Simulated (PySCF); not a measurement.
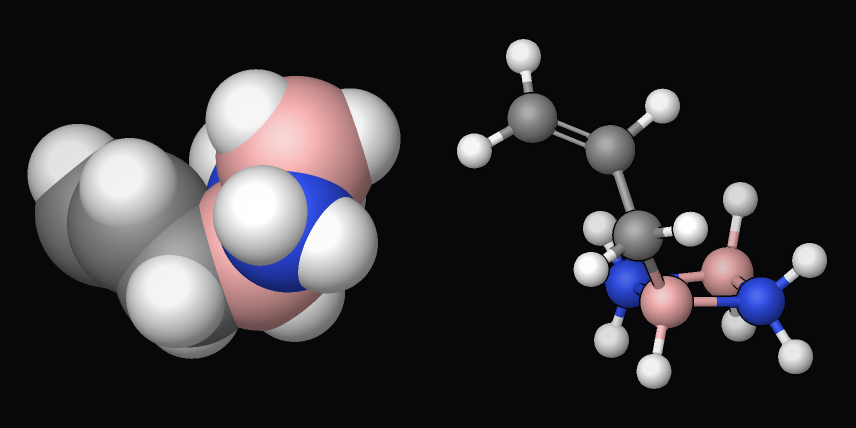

The same structure drawn twice, from different directions. Colours: carbon grey, boron pink, nitrogen blue, hydrogen white.

Geometry: a frame of a GFN2-xTB molecular-dynamics simulation, not a minimum.

> Give the formula.

C3H12B2N2, 19 atoms: 3 carbon, 12 hydrogen, 2 boron and 2 nitrogen.

> What is its SMILES?

C=CC[BH-]1[NH2+][BH2-][NH2+]1

> How many bonds of each kind are drawn?

5 C–H, 4 B–N, 4 N–H, 3 B–H, 2 C–C, 1 C–B.

> Name some functional groups or characteristic bonds that it holds.

Among them: alkene, B–H bond.

The PBE0/pcSseg-1 NMR shielding run behind this (19 atoms in its input) took 63 s of wall time on one thread (processor not recorded).
